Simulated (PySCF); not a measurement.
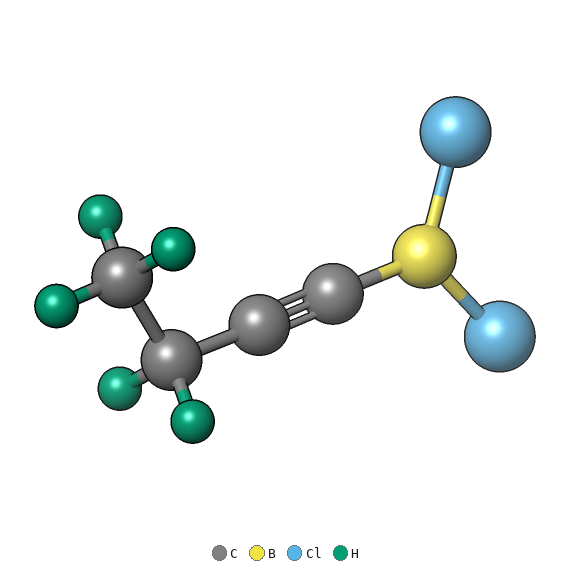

The computed structure is the end point of a GFN2-xTB optimisation. No frequency run is at hand to confirm it as a minimum. Method: PBE0/pcSseg-1, gas phase (PySCF 2.14.0).

What is the HOMO energy (Kohn–Sham orbital)?

Answer. −8.02 eV.

Estimate the LUMO energy (Kohn–Sham orbital).

Answer. −1.93 eV.

What is the dipole moment?

Answer. 3.21 D.

The geometry is semi-empirical. Around B such bond lengths and angles can be off by a tenth of an ångström or more and by several degrees, and values that hang on the shape move with them.

A run of the PBE0/pcSseg-1 NMR shielding calculation behind this took 37 s of wall time on one thread of Intel Xeon at 2.7 GHz. Shared host.
